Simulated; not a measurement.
Geometry relaxation of LiS₃

The run: geometry relaxation of LiS₃ (4 atoms in the cell). Method and program: DFT PBE, scalar-relativistic, plane waves, PAW, no spin polarisation.

The structure was made by swapping elements on the sites of another compound; it need not be a known phase. It belongs to a series of runs on one base structure; here: BiF3 (D0_3) type (Fm-3m, No. 225). Figures and captions count atoms from 1; the log counts them from 0 in places.

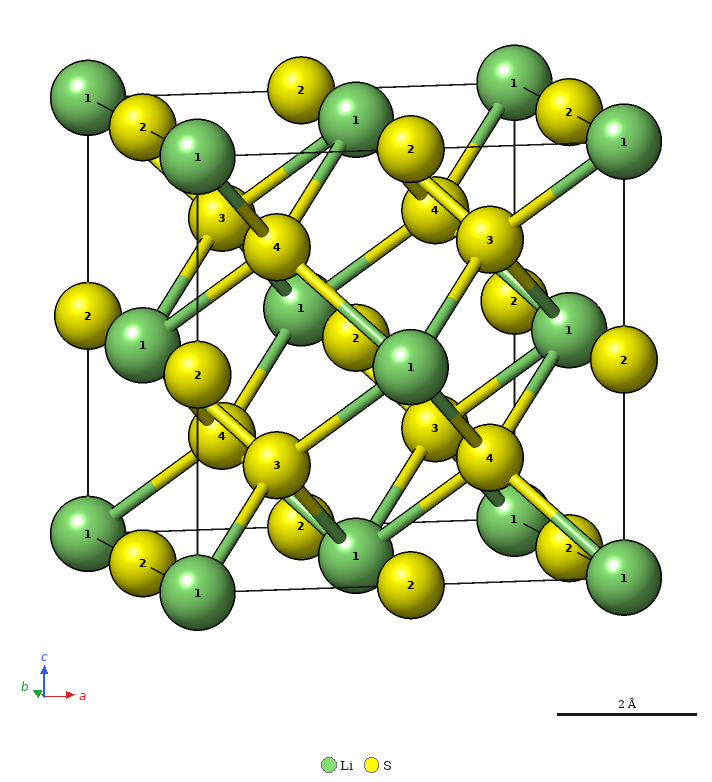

Fig. 1: The starting structure (ball-and-stick view of the cell 4 times as large as that of the calculation, set on its symmetry axes, seen slightly off an axis; atoms are numbered from 1 in the order of the input).

## Input file
```yaml
crystal:
  lattice:
    - [0.0, 3.1846606602, 3.1846606602]
    - [3.1846606602, 0.0, 3.1846606602]
    - [3.1846606602, 3.1846606602, 0.0]
  atoms:
    - { symbol: Li, position: [0.0, 0.0, 0.0] }
    - { symbol: S, position: [0.5, 0.5, 0.5] }
    - { symbol: S, position: [0.25, 0.25, 0.25] }
    - { symbol: S, position: [0.75, 0.75, 0.75] }
basis:
  ecutwfc: 420
kpoints:
  mp_grid: { grid: [12, 12, 12] }
hamiltonian:
  xc: pbe
scf:
  occupations: { method: gaussian, width: 0.1 }
output:
  forces: true
  stress: true
  eigenvalues: true
relax:
  adjacent_minimum: "off"
  f_tol: 0.01
  max_steps: 80
  cell: { stress_tol: 0.05 }
```

Run on 1 thread of Arm Neoverse V1, 112 GiB of memory available, shared host.

Launch command:
```bash
dft run input.yaml --threads 1 --pin off --max-ram 2560MiB --backend cpu --events-out ev --progress --plain --runs-dir out
```

## The program's output
```
Engine: dft, aarch64-unknown-linux-gnu
Pseudopotentials: kind: paw
Pseudopotential: Li, paw, valence charge 3, recommended cutoff 420 eV (normal), Li.paw
Pseudopotential: S, paw, valence charge 6, recommended cutoff 420 eV (normal), S.paw
Functional definition: PBE
  parameter kappa = 0.804
  parameter beta = 0.06672455060314922
  exchange = pbe_x(kappa = kappa, mu = beta*pi^2/3)
  correlation = pbe_c(beta = beta)
Crystal: 4 atoms, lattice volume = 64.598 Å³
Basis set: ecut = 420 eV, 1243 PW (Γ), exchange–correlation on 64×64×64 points (8 copies of the dense FFT grid, shifted against one another)
Bands: 15, of which v1, the nominal top of the filled ones, is band 11 counted from 1 (10 counted from 0)
Symmetry: 48 space group operations
Space group: Fm-3m (ITA 225), of the structure as read, at distance tolerance 4.0e-5 Å
k-points: 72 of 1728
Non-local potential: Li, projectors of the file, l = 0: 3, l = 1: 2, l = 2: 1
Non-local potential: S, projectors of the file, l = 0: 2, l = 1: 2, l = 2: 2
PAW form: soft (Blöchl's): semilocal exchange-correlation on the pseudo side does not see the compensation charge
PAW one-centre angular grid: Li, 110 points (default); XC on 64 Gauss nodes
PAW one-centre angular grid: S, 110 points (default); XC on 64 Gauss nodes
Initial density: superposition of atomic densities (neutral atoms: chi_scale 0, normalization atom), corrected by the library's trained network
Initial wavefunctions: pseudopotential atomic-orbital guess
Functional: x = pbe(κ = 0.804, μ = 0.2195149727645171), c = pbe(β = 0.06672455060314922)
SCF iter   1: F=—  HF=-2909.174432 eV  |F-HF|=—  |Δ(HF+E_count)|=         —  Δρ=5.29e-3  dr2=3.82e-2  ethr=1.77e-3  ⟨swp⟩=5.5  Hψ=5901  notcnv=0
preconditioner: auto → Kerker (q_TF=auto, 2.262 Å⁻¹)  [metal: Δε(μ)=0.009 eV  Ē_g=9.215 eV  σ=0.100 eV  W_gap=0.05  n_scr=14 (ndim 8)  ℏωp=20.1 eV  f_vac=0.000  D(μ)=3.48/eV (n_scr^D=26)]
SCF iter   2: F=—  HF=-2909.170174 eV  |F-HF|=—  |Δ(HF+E_count)|=   4.26e-3  Δρ=2.82e-3  dr2=1.12e-2  ethr=1.82e-4  ⟨swp⟩=1.0  Hψ=1656  notcnv=0
SCF iter   3: F=—  HF=-2909.168776 eV  |F-HF|=—  |Δ(HF+E_count)|=   1.40e-3  Δρ=3.12e-4  dr2=1.29e-4  ethr=5.34e-5  ⟨swp⟩=1.0  Hψ=1075  notcnv=0
SCF iter   4: F=—  HF=-2909.168767 eV  |F-HF|=—  |Δ(HF+E_count)|=   9.26e-6  Δρ=7.39e-5  dr2=5.78e-6  ethr=6.16e-7  ⟨swp⟩=2.5  Hψ=1648  notcnv=0
SCF iter   5: F=—  HF=-2909.168810 eV  |F-HF|=—  |Δ(HF+E_count)|=   4.33e-5  Δρ=2.77e-5  dr2=9.70e-7  ethr=2.75e-8  ⟨swp⟩=2.0  Hψ=1494  notcnv=0
SCF iter   6: F=-2909.168810 eV  HF=-2909.168810 eV  |F-HF|=1.64e-8  |Δ(HF+E_count)|=   1.17e-7  Δρ=6.00e-6  dr2=4.04e-8  ethr=4.76e-10  ⟨swp⟩=2.8  Hψ=4113  notcnv=0
SCF 1 converged in 6 iterations: F = -2909.168810 eV  dr2 = 4.04e-8
  greatest PAW one-centre occupation: 1.000 electrons in one spin orbital (limit 2), on the Li atom at site 0 (counted from 0), in its partial waves of l = 0
relax step   1: F+E_penalty+E_count = -2909.16881028 eV  Δ(F+E_penalty+E_count) = +0.000e0 eV  max|allowed force component| = 1.156e-17 eV/Å  Δτ_max = 0.0000 Å  P = -0.076 GPa  Ω = 64.598 Å³  (6 SCF iters, dr2 threshold 1.00e-7 eV, accepted)
Crystal: 4 atoms, lattice volume = 64.503 Å³
Initial density: handed on by an earlier stage of this run
Initial wavefunctions: those handed on with the density
iter 1 solved again at ethr=4.26e-8 eV; its pass at ethr=3.10e-3 eV (dr2=8.95e-6 eV) is discarded
SCF iter   1: F=—  HF=-2909.168792 eV  |F-HF|=—  |Δ(HF+E_count)|=         —  Δρ=7.39e-5  dr2=9.02e-6  ethr=4.26e-8  ⟨swp⟩=1.2  Hψ=5859  notcnv=0
preconditioner: auto → Kerker (q_TF=auto, 2.263 Å⁻¹)  [metal: Δε(μ)=0.015 eV  Ē_g=9.218 eV  σ=0.100 eV  W_gap=0.08  n_scr=14 (ndim 8)  ℏωp=20.2 eV  f_vac=0.000  D(μ)=3.60/eV (n_scr^D=26)]
SCF iter   2: F=—  HF=-2909.168836 eV  |F-HF|=—  |Δ(HF+E_count)|=   4.43e-5  Δρ=4.51e-5  dr2=3.51e-6  ethr=4.26e-8  ⟨swp⟩=1.0  Hψ=1080  notcnv=0
SCF iter   3: F=—  HF=-2909.168836 eV  |F-HF|=—  |Δ(HF+E_count)|=   7.59e-7  Δρ=8.36e-6  dr2=8.74e-8  ethr=1.67e-8  ⟨swp⟩=1.3  Hψ=1197  notcnv=0
iter 4 did not close the SCF: its close was put off for the readings that it lacked (scf_convergence_deferred on its scf_iter line)
SCF iter   4: F=-2909.168836 eV  HF=-2909.168836 eV  |F-HF|=2.27e-9  |Δ(HF+E_count)|=   1.25e-8  Δρ=2.11e-6  dr2=4.39e-9  ethr=4.16e-10  ⟨swp⟩=2.2  Hψ=1783  notcnv=0
iter 5 did not close the SCF: its close was put off for the readings that it lacked (scf_convergence_deferred on its scf_iter line)
SCF iter   5: F=-2909.168836 eV  HF=-2909.168836 eV  |F-HF|=1.14e-10  |Δ(HF+E_count)|=  8.64e-11  Δρ=5.73e-7  dr2=3.07e-10  ethr=2.09e-11  ⟨swp⟩=1.0  Hψ=1080  notcnv=0
SCF iter   6: F=-2909.168836 eV  HF=-2909.168836 eV  |F-HF|=1.82e-12  |Δ(HF+E_count)|=  1.82e-11  Δρ=8.11e-8  dr2=4.59e-12  ethr=1.46e-12  ⟨swp⟩=1.2  Hψ=3178  notcnv=0
SCF 2 converged in 6 iterations: F = -2909.168836 eV  dr2 = 4.59e-12
relax step   2: F+E_penalty+E_count = -2909.16883564 eV  Δ(F+E_penalty+E_count) = -2.536e-5 eV  max|allowed force component| = 7.401e-17 eV/Å  Δτ_max = 0.0000 Å  P = +0.001 GPa  Ω = 64.503 Å³  energy of the carried Pulay correction = +2.940e-6 eV  (6 SCF iters, dr2 threshold 1.45e-8 eV, accepted)
Initial wavefunctions: pseudopotential atomic-orbital guess (no wavefunctions were taken with the density)
iter 1 solved again at ethr=5.85e-7 eV; its pass at ethr=3.10e-3 eV (dr2=1.23e-4 eV) is discarded
SCF iter   1: F=—  HF=-2909.168788 eV  |F-HF|=—  |Δ(HF+E_count)|=         —  Δρ=1.43e-6  dr2=1.44e-9  ethr=5.85e-7  ⟨swp⟩=2.7  Hψ=8521  notcnv=0
eigensolver tolerance schedule: the retry pair's looser diagonalisation over-reported the residual by 85459.46 of it (diagonalisation noise at an unbounded share of the residual, at the tolerance the schedule requests for it); recorded, not acted on — ethr = c·dr2/N_el stays at c = 1.0e-1
preconditioner: auto → Kerker (q_TF=auto, 2.263 Å⁻¹)  [metal: Δε(μ)=0.008 eV  Ē_g=9.218 eV  σ=0.100 eV  W_gap=0.04  n_scr=14 (ndim 8)  ℏωp=20.2 eV  f_vac=0.000  D(μ)=3.60/eV (n_scr^D=26)]
SCF iter   2: F=—  HF=-2909.168832 eV  |F-HF|=—  |Δ(HF+E_count)|=   4.48e-5  Δρ=4.85e-7  dr2=8.76e-11  ethr=6.84e-12  ⟨swp⟩=3.0  Hψ=2611  notcnv=0
SCF iter   3: F=—  HF=-2909.168832 eV  |F-HF|=—  |Δ(HF+E_count)|=  1.13e-10  Δρ=3.40e-7  dr2=4.94e-11  ethr=1.00e-12  ⟨swp⟩=1.0  Hψ=1080  notcnv=0
iter 4 did not close the SCF: its close was put off for the readings that it lacked (scf_convergence_deferred on its scf_iter line)
SCF iter   4: F=-2909.168832 eV  HF=-2909.168832 eV  |F-HF|=8.19e-12  |Δ(HF+E_count)|=  8.78e-11  Δρ=1.32e-7  dr2=1.30e-11  ethr=1.00e-12  ⟨swp⟩=1.0  Hψ=1080  notcnv=0
iter 5 did not close the SCF: its close was put off for the readings that it lacked (scf_convergence_deferred on its scf_iter line)
SCF iter   5: F=-2909.168832 eV  HF=-2909.168832 eV  |F-HF|=2.73e-12  |Δ(HF+E_count)|=  5.91e-12  Δρ=8.08e-8  dr2=5.69e-12  ethr=1.00e-12  ⟨swp⟩=1.0  Hψ=1080  notcnv=0
iter 6 did not close the SCF: its close was put off for the readings that it lacked (scf_convergence_deferred on its scf_iter line)
SCF iter   6: F=-2909.168832 eV  HF=-2909.168832 eV  |F-HF|=4.55e-13  |Δ(HF+E_count)|=  1.82e-12  Δρ=6.34e-8  dr2=3.22e-12  ethr=1.00e-12  ⟨swp⟩=1.0  Hψ=1080  notcnv=0
iter 7 did not close the SCF: its close was put off for the readings that it lacked (scf_convergence_deferred on its scf_iter line)
SCF iter   7: F=-2909.168832 eV  HF=-2909.168832 eV  |F-HF|=1.82e-12  |Δ(HF+E_count)|=    0.00e0  Δρ=3.55e-8  dr2=9.54e-13  ethr=1.00e-12  ⟨swp⟩=1.0  Hψ=1080  notcnv=0
SCF iter   8: F=-2909.168832 eV  HF=-2909.168832 eV  |F-HF|=4.55e-13  |Δ(HF+E_count)|=  2.73e-12  Δρ=1.45e-8  dr2=1.61e-13  ethr=1.00e-12  ⟨swp⟩=2.0  Hψ=3063  notcnv=0
SCF 3 converged in 8 iterations: F = -2909.168832 eV  dr2 = 1.61e-13
relax step   3: F+E_penalty+E_count = -2909.16883236 eV  Δ(F+E_penalty+E_count) = +3.274e-6 eV  max|allowed force component| = 6.939e-17 eV/Å  Δτ_max = 0.0000 Å  P = +0.001 GPa  Ω = 64.503 Å³  stress off target by 1.07e-3 GPa  SCF on the basis re-selected at this cell (its energy is not comparable with the rows above)  (8 SCF iters)
```

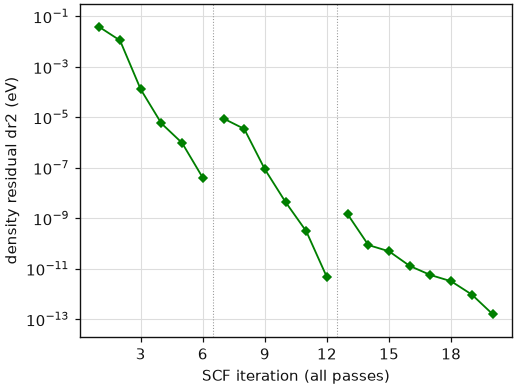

Fig. 2: Convergence of the self-consistent field: density residual dr2 against the SCF iteration. The dotted lines part the SCF passes of the relaxation: geometry steps, rejected trials and re-solves on a re-selected basis. The passes take 6, 6 and 8 iterations.

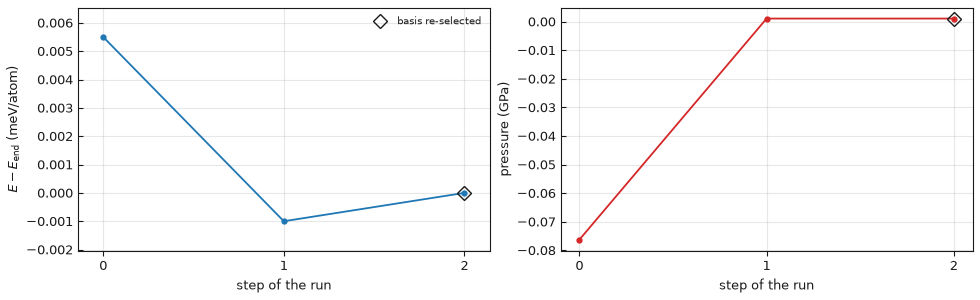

Fig. 3: Progress of the relaxation, step by step (the first geometry is step 0 here and step 1 in the log). Over 1 geometry step the energy falls by next to nothing (0.0 meV per atom). All forces vanish by symmetry, so only the cell relaxes. The pressure goes from −0.08 to 0.00 GPa. No atom moves by more than 0.005 Å relative to the cell. Cell: a = b = c 6.369 → 6.366 Å (0.0 %). Volume −0.1 %. The space group stays Fm-3m (No. 225). A last SCF at the same geometry on a re-selected plane-wave basis shifts the energy by +0.0 meV per atom.

```
basis re-selected at this cell: Δ(F+E_penalty+E_count) = +3.274e-6 eV, ΔP = +0.000 GPa vs the last step (what re-selecting the basis moved, of the pressure what is left beyond the Pulay correction that the steps carried, after the strain that the cell walked since its last selection, with what the two solves' SCF thresholds leave and, on support functions, any second-order correction that the steps lacked; it is no measure of the basis error at this ecutwfc). This SCF's stress stands 1.07e-3 GPa from its target on what of the cell is left free (relax.cell.stress_tol is 5.00e-2 GPa) and its largest allowed force component is 6.94e-17 eV/Å (relax.f_tol is 1.00e-2 eV/Å): within both
SCF converged after 8 iterations
Free energy (F): -2909.168832 eV
Harris-Foulkes:  -2909.168832 eV  (|F-HF|=4.55e-13)
Internal energy: -2909.150830 eV  (E = F + TS)
E sigma→0 (E₀):  -2909.159831 eV
Entropy (-TS):   -0.018002 eV (-4.501 meV/atom)
Fermi energy:    6.921940 eV
--- Per-component energies (eV) ---
  E_band       = -63.475987
  E_kinetic    = 334.303502
  E_local      = -331.692152  (includes V_loc(G=0)·N_el)
  E_nonlocal   = 54.756256
  E_hartree    = 89.158229
  E_xc         = -298.668978
  E_vxc        = -271.804409  (∫ρ·V_xc dr)
  E_paw        = -1821.331665  (= ΣΔE_a)
  E_vpaw       = -27.355661  (= ΣTr[D̂ρ^β])
  E_aug_tail   = 0.000020  (compensation charges beyond the density's cutoff)
  E_ewald      = -935.676042
  E_smearing   = -0.018002  (= −TS)
  E_closure    = 0.000000  (closes the sum)
  Σ components = -2909.168832   (vs F -2909.168832, Δ=0.00e0)
--- Forces (eV/Å), atoms counted from 1 ---
  atom   1  Li    -0.00000000     0.00000000     0.00000000
  atom   2  S      0.00000000    -0.00000000    -0.00000000
  atom   3  S     -0.00000000     0.00000000     0.00000000
  atom   4  S      0.00000000    -0.00000000    -0.00000000
  max |Σ_I F_I| component: 1.85e-17 eV/Å
--- Stress (GPa, compression-positive) ---
        0.001075       0.000000      -0.000000
       -0.000000       0.001075      -0.000000
       -0.000000      -0.000000       0.001075
  P = ⅓ Tr σ = 0.0011 GPa (0.011 kbar)
--- Band table (eV; the first three rows and the last of 72) ---
  k-point 0: bands = ["-39.1168", "-8.7172", "-4.0943", "-3.2792", "3.0780", "3.0780", "3.0780", "3.3561", "3.3561", "3.3561", "6.7786", "6.7786", "6.7786", "12.0388", "12.0388"]
  k-point 1: bands = ["-39.1168", "-8.6644", "-4.1549", "-3.3749", "2.6408", "2.8409", "2.8409", "3.5973", "3.5973", "4.0125", "6.7569", "6.7569", "6.7813", "12.2284", "12.2284"]
  k-point 2: bands = ["-39.1168", "-8.5083", "-4.3444", "-3.6239", "2.3781", "2.5485", "2.5485", "3.8730", "3.8730", "4.8553", "6.7600", "6.7600", "6.8061", "12.6973", "12.6973"]
  k-point 71: bands = ["-39.1166", "-6.5402", "-5.7230", "-5.7230", "0.4966", "2.6309", "2.6309", "3.7832", "6.7626", "6.8335", "7.0303", "7.5731", "7.5731", "13.1549", "13.7990"]
--- Relaxed structure (2 steps of the walk, 2 accepted, 1 SCFs on fresh bases) ---
  F+E_penalty+E_count = -2909.16883236 eV   max|allowed force component| = 6.939e-17 eV/Å   (the final SCF, on the basis selected at the relaxed cell)
  cell:  # Å, volume = 64.5027 Å³
    - [3.8215290246716924e-35, 3.183093293695543, 3.183093293695543]
    - [3.183093293695543, -2.1655331139806256e-34, 3.183093293695543]
    - [3.183093293695543, 3.183093293695543, -2.0381488131582358e-34]
  atoms:
    - { symbol: Li, position: [-3.92488387222979e-35, 4.614875996225547e-35, 3.2280016699630336e-35] }
    - { symbol: S, position: [0.5, 0.5, 0.5] }
    - { symbol: S, position: [0.25, 0.25, 0.25] }
    - { symbol: S, position: [0.7499999999999999, 0.7499999999999999, 0.7499999999999999] }
```

## Trajectory as extended XYZ (Å, eV, eV/Å), 3 frames, from step=1 to step=3
```
4
Lattice="0.0000 3.1847 3.1847 3.1847 0.0000 3.1847 3.1847 3.1847 0.0000" Properties=species:S:1:pos:R:3:forces:R:3 step=1 energy=-2909.16881 pressure_GPa=-0.08
Li    0.0000    0.0000    0.0000    0.0000   0.0000   0.0000
S     3.1847    3.1847    3.1847    0.0000   0.0000   0.0000
S     1.5923    1.5923    1.5923    0.0000   0.0000   0.0000
S     4.7770    4.7770    4.7770    0.0000   0.0000   0.0000
4
Lattice="0.0000 3.1831 3.1831 3.1831 0.0000 3.1831 3.1831 3.1831 0.0000" Properties=species:S:1:pos:R:3:forces:R:3 step=2 energy=-2909.16884 pressure_GPa=0.00
Li    0.0000    0.0000    0.0000    0.0000   0.0000   0.0000
S     3.1831    3.1831    3.1831    0.0000   0.0000   0.0000
S     1.5915    1.5915    1.5915    0.0000   0.0000   0.0000
S     4.7746    4.7746    4.7746    0.0000   0.0000   0.0000
4
Lattice="0.0000 3.1831 3.1831 3.1831 0.0000 3.1831 3.1831 3.1831 0.0000" Properties=species:S:1:pos:R:3:forces:R:3 step=3 energy=-2909.16883 pressure_GPa=0.00
Li    0.0000    0.0000    0.0000    0.0000   0.0000   0.0000
S     3.1831    3.1831    3.1831    0.0000   0.0000   0.0000
S     1.5915    1.5915    1.5915    0.0000   0.0000   0.0000
S     4.7746    4.7746    4.7746    0.0000   0.0000   0.0000
```

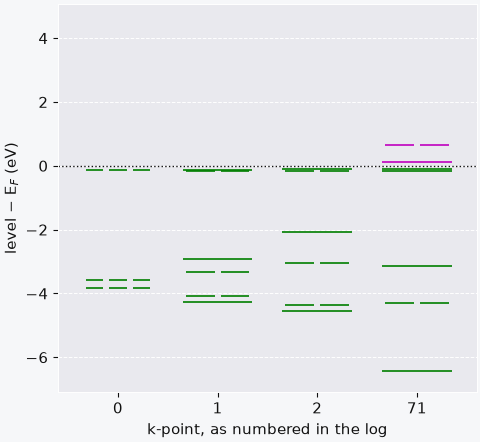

Fig. 4: Kohn–Sham levels near the Fermi level (dotted) at the few k-points that the log prints; levels within 0.02 eV of each other stand side by side. The system is metallic on the full mesh.

## Results in brief

```json
{"quantity": "outcome", "value": "converged"}
{"quantity": "space group (tolerance 0.01 Å)", "value": "Fm-3m (225)"}
{"quantity": "electrons treated", "value": "21"}
{"quantity": "free energy", "value": "−2909.1688 eV"}
{"quantity": "Fermi energy", "value": "6.922 eV"}
{"quantity": "gap on the k-point mesh", "value": "none (metallic)"}
{"quantity": "pressure", "value": "0.00 GPa"}
{"quantity": "final volume", "value": "64.50 Å³"}
{"quantity": "largest force (length of the vector) at the end", "value": "under 0.001 eV/Å"}
{"quantity": "final cell", "value": "a = 4.502 Å, b = 4.502 Å, c = 4.502 Å, α = 60.00°, β = 60.00°, γ = 60.00°"}
{"quantity": "wall time", "value": "15 s"}
{"quantity": "peak memory", "value": "0.36 GiB"}
```

The cell holds an odd number of electrons but the run has no spin polarisation, so it comes out as a metal.
